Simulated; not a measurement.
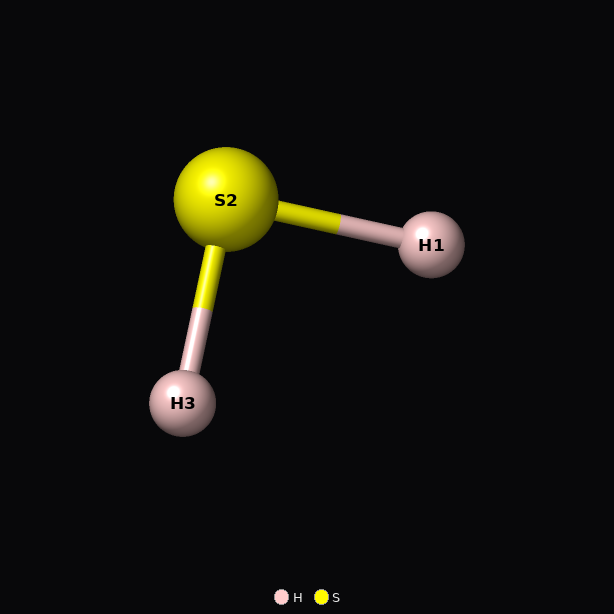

Harmonic vibrations computed with RKS PBE0-D4/def2-TZVP at a stationary point of the same level.

Minimum or transition state?

Answer. A minimum: no imaginary frequency, and the lowest mode lies at 1209 cm⁻¹.

How many vibrational modes are there, and where do they lie?

Answer. 3 modes: 1209, 2724, 2739 cm⁻¹.

Run time: the PBE0-D4/def2-TZVP vibrational analysis behind this (3 atoms in its input) needed 0.7 s on 4 threads of Arm Neoverse V2. The host was shared with other jobs. The program was a development build.
